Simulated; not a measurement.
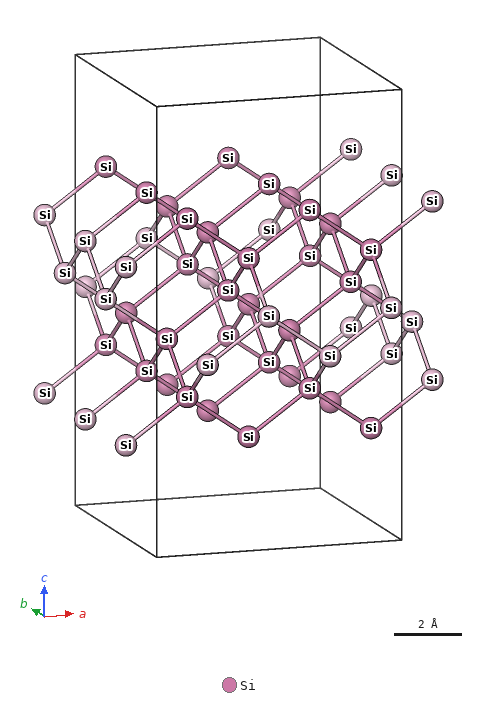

*The structure as given in the input (ball-and-stick view of the 2 × 2 repeat of the cell, with the vacuum cut short, seen slightly off an axis; neighbours outside the cell are drawn fainter).*

Near neighbours in the crystal (not all of them lie inside the picture): Si has 2 Si at 2.36 Å; Si has 4 Si at 2.36 to 2.38 Å.

Single-point calculation, with input and output: Si

Si (slab, 6 atoms in the cell), computed with DFT, PBE, norm-conserving pseudopotentials, the program's default files, scalar-relativistic, no spin polarisation.

It belongs to a series of runs on one base structure; here: norm-conserving files.

## The input
```yaml
crystal:
  lattice:
    - [3.8685410222, 0.0, 0.0]
    - [0.0, 3.8685410222, 0.0]
    - [0.0, 0.0, 22.8387]
  atoms:
    - { symbol: Si, position: [0.75, 0.0, 0.3507111272] }
    - { symbol: Si, position: [0.25, 0.0, 0.4099065181] }
    - { symbol: Si, position: [0.25, 0.5, 0.4704061545] }
    - { symbol: Si, position: [0.75, 0.5, 0.5295938466] }
    - { symbol: Si, position: [0.75, 0.0, 0.5900934802] }
    - { symbol: Si, position: [0.25, 0.0, 0.6492888734] }
kpoints:
  mp_grid: { grid: [7, 7, 1] }
scf:
  occupations: { method: fermi_dirac, width: 0.02 }
hamiltonian:
  xc: pbe
  pseudopotentials: { kind: nc }
output:
  forces: true
  stress: true
  eigenvalues: true
efield:
  axis: 3
  amplitude: 0
  dipole_correction: true
```

Machine: 2 threads of Intel Xeon (Sapphire Rapids), 64 GiB of memory available, shared host.

Launched with:
```bash
dft run input.yaml --threads 2 --pin off --max-ram 4096MiB --backend cpu --events-out ev --progress --plain --runs-dir out
```

## The program's output
```
Engine: dft, x86_64-unknown-linux-gnu
Pseudopotentials: kind: nc
Pseudopotential: Si, nc, valence charge 4, recommended cutoff 489.804952 eV (normal), Si.nc.paw
Functional definition: PBE
  parameter kappa = 0.804
  parameter beta = 0.06672455060314922
  exchange = pbe_x(kappa = kappa, mu = beta*pi^2/3)
  correlation = pbe_c(beta = beta)
Crystal: 6 atoms, lattice volume = 341.795 Å³
Basis set: ecut = 489.804952 eV, 8347 PW (Γ), exchange–correlation on 60×60×360 points (8 copies of the dense FFT grid, shifted against one another)
Bands: 18, of which v1, the nominal top of the filled ones, is band 12 counted from 1 (11 counted from 0)
Symmetry: 4 space group operations
k-points: 16 of 49
Non-local potential: Si, projectors of the file, l = 0: 2, l = 1: 2, l = 2: 2
Initial density: superposition of atomic densities (neutral atoms: chi_scale 0, normalization atom)
Initial wavefunctions: pseudopotential atomic-orbital guess
Functional: x = pbe(κ = 0.804, μ = 0.2195149727645171), c = pbe(β = 0.06672455060314922)
SCF iter   1: F=—  HF=-687.474400 eV  |F-HF|=—  |Δ(HF+E_count)|=         —  Δρ=2.50e-2  dr2=3.43e0  ethr=3.10e-3  p=0.000 e·Å  D=4.77e-14 V/Å  ΔV_dip=-0.00 eV  dr2_dipole=5.16e-7  V_vac-E_F(+/−)=6.27/6.27 eV  ⟨swp⟩=10.6  Hψ=2401  notcnv=0
efield: sawtooth ramp at fractional position 0.9500 (placed from the atoms, in the widest stretch of the axis that holds none; the zero of the levels goes with the place), width 0.1000; the density the first Hamiltonian is built on has a dipole p = 0.000 e·Å; the dipole correction subtracts the counter field D = 4.77e-14 V/Å, which shifts the + side's vacuum level by -0.00 eV against the − side's; the planar-averaged density in the ramp window peaks in size at 1.3e-7 e/Å³
preconditioner: auto → LDOS  [insulator: Δε(μ)=0.053 eV  Ē_g=7.077 eV  σ=0.020 eV  W_gap=0.52  n_scr=32 (ndim 8)  ℏωp=9.8 eV  f_vac=0.510  D(μ)=3.02/eV (n_scr^D=8)  ε∞_Penn≈2.9  β→1.0]
SCF iter   2: F=—  HF=-686.856134 eV  |F-HF|=—  |Δ(HF+E_count)|=   6.18e-1  Δρ=5.64e-3  dr2=3.50e-1  ethr=3.10e-3  p=0.000 e·Å  D=5.55e-6 V/Å  ΔV_dip=-0.00 eV  dr2_dipole=4.00e-7  V_vac-E_F(+/−)=5.79/5.79 eV  ⟨swp⟩=3.8  Hψ=730  notcnv=0  defer=19
SCF iter   3: F=—  HF=-686.807610 eV  |F-HF|=—  |Δ(HF+E_count)|=   4.85e-2  Δρ=1.32e-3  dr2=5.37e-2  ethr=1.46e-3  p=0.000 e·Å  D=6.59e-6 V/Å  ΔV_dip=-0.00 eV  dr2_dipole=3.43e-7  V_vac-E_F(+/−)=5.53/5.53 eV  ⟨swp⟩=2.2  Hψ=319  notcnv=0  defer=19
SCF iter   4: F=—  HF=-686.801953 eV  |F-HF|=—  |Δ(HF+E_count)|=   5.66e-3  Δρ=4.77e-4  dr2=4.68e-3  ethr=2.24e-4  p=0.000 e·Å  D=2.78e-6 V/Å  ΔV_dip=-0.00 eV  dr2_dipole=6.43e-8  V_vac-E_F(+/−)=5.39/5.39 eV  ⟨swp⟩=2.8  Hψ=425  notcnv=0  defer=19
SCF iter   5: F=—  HF=-686.801677 eV  |F-HF|=—  |Δ(HF+E_count)|=   2.76e-4  Δρ=1.17e-4  dr2=1.65e-4  ethr=1.95e-5  p=0.000 e·Å  D=3.10e-7 V/Å  ΔV_dip=-0.00 eV  dr2_dipole=1.14e-9  V_vac-E_F(+/−)=5.35/5.35 eV  ⟨swp⟩=2.9  Hψ=511  notcnv=0  defer=19
SCF iter   6: F=—  HF=-686.801661 eV  |F-HF|=—  |Δ(HF+E_count)|=   1.56e-5  Δρ=2.85e-5  dr2=7.24e-6  ethr=6.87e-7  p=0.000 e·Å  D=4.03e-7 V/Å  ΔV_dip=-0.00 eV  dr2_dipole=2.22e-10  V_vac-E_F(+/−)=5.34/5.34 eV  ⟨swp⟩=2.5  Hψ=439  notcnv=0  defer=19
SCF iter   7: F=—  HF=-686.801703 eV  |F-HF|=—  |Δ(HF+E_count)|=   4.18e-5  Δρ=6.74e-6  dr2=6.44e-7  ethr=3.02e-8  p=0.000 e·Å  D=1.97e-7 V/Å  ΔV_dip=-0.00 eV  dr2_dipole=5.06e-11  V_vac-E_F(+/−)=5.34/5.34 eV  ⟨swp⟩=2.5  Hψ=475  notcnv=0  defer=19
SCF iter   8: F=-686.801703 eV  HF=-686.801703 eV  |F-HF|=7.07e-9  |Δ(HF+E_count)|=   2.81e-8  Δρ=1.25e-6  dr2=8.82e-9  ethr=4.17e-10  p=0.000 e·Å  D=5.45e-8 V/Å  ΔV_dip=-0.00 eV  dr2_dipole=1.55e-12  V_vac-E_F(+/−)=5.34/5.34 eV  ⟨swp⟩=14.5  Hψ=1851  notcnv=0
SCF 1 converged in 8 iterations: F = -686.801703 eV  dr2 = 8.82e-9
SCF converged after 8 iterations
Free energy (F): -686.801703 eV
Harris-Foulkes:  -686.801703 eV  (|F-HF|=7.07e-9)
Internal energy: -686.793523 eV  (E = F + TS)
E sigma→0 (E₀):  -686.797613 eV
Entropy (-TS):   -0.008180 eV (-1.363 meV/atom)
Fermi energy:    -1.298612 eV
Dipole field:    D = -0.000001 V/Å  (p = -0.000002 e·Å, saw-weighted, corrected)
Work function:   Φ+ = 5.3447 eV   Φ− = 5.3447 eV
Levels:          The Fermi level and band energies are counted from a zero that moves with the ramp; work functions are not
--- Per-component energies (eV) ---
  E_band       = -137.606448
  E_kinetic    = 239.528323
  E_local      = -5563.299448  (includes V_loc(G=0)·N_el)
  E_nonlocal   = 128.917923
  E_hartree    = 2656.011648
  E_xc         = -245.432352
  E_vxc        = -254.779191  (∫ρ·V_xc dr)
  E_efield     = 0.000000  (sawtooth field / dipole correction)
  E_vefield    = 0.000000  (∫n·V_field dr)
  E_ewald      = 2097.480384
  E_smearing   = -0.008180  (= −TS)
  E_closure    = 0.000000  (closes the sum)
  Σ components = -686.801703   (vs F -686.801703, Δ=0.00e0)
--- Forces (eV/Å), atoms counted from 1 ---
  atom   1  Si     0.00000000     0.00000000    -0.00096013
  atom   2  Si     0.00000000     0.00000000     0.01098904
  atom   3  Si     0.00000000     0.00000000    -0.00723844
  atom   4  Si     0.00000000     0.00000000     0.00723784
  atom   5  Si     0.00000000     0.00000000    -0.01098830
  atom   6  Si     0.00000000     0.00000000     0.00096015
  max |Σ_I F_I| component: 1.72e-7 eV/Å
--- Stress (GPa, compression-positive) ---
       -0.295181       0.000000       0.000000
        0.000000      -1.451600       0.000000
        0.000000       0.000000      -0.013489
  P = ⅓ Tr σ = -0.5868 GPa (-5.868 kbar)
--- Band table (eV; the first three rows and the last of 16) ---
  k-point 0: bands = ["-12.5686", "-11.3870", "-9.6454", "-7.3499", "-4.7612", "-3.6195", "-3.5492", "-2.6666", "-2.4232", "-2.1219", "-1.6377", "-0.8646", "-0.0498", "-0.0310", "0.3284", "0.9706", "1.3091", "1.3699"]
  k-point 1: bands = ["-12.4012", "-11.2447", "-9.6296", "-7.2651", "-5.2522", "-3.8762", "-3.7072", "-3.4929", "-2.5812", "-1.6528", "-1.6360", "-1.3198", "0.0237", "0.2355", "0.4093", "1.0325", "1.4334", "1.8599"]
  k-point 2: bands = ["-11.9143", "-10.8610", "-9.7372", "-7.1512", "-6.2745", "-5.0687", "-4.0297", "-3.1364", "-2.3702", "-2.0739", "-1.7621", "-1.3061", "-0.9865", "-0.1617", "0.6984", "1.2695", "1.7049", "2.7041"]
  k-point 15: bands = ["-9.7021", "-9.1489", "-8.7118", "-8.2336", "-7.5505", "-7.5111", "-4.7199", "-4.6670", "-4.0287", "-3.9263", "-2.1253", "-1.9980", "-1.6963", "-1.4554", "1.0206", "1.1096", "1.7972", "1.8803"]
```

## Key numbers

```tsv
quantity	value
outcome	converged
electrons treated	24
free energy	−686.8017 eV
Fermi energy	−1.299 eV
largest force (length of the vector)	0.011 eV/Å
wall time	4.2 s (CPU time 8.2 s)
peak memory	0.48 GiB
```
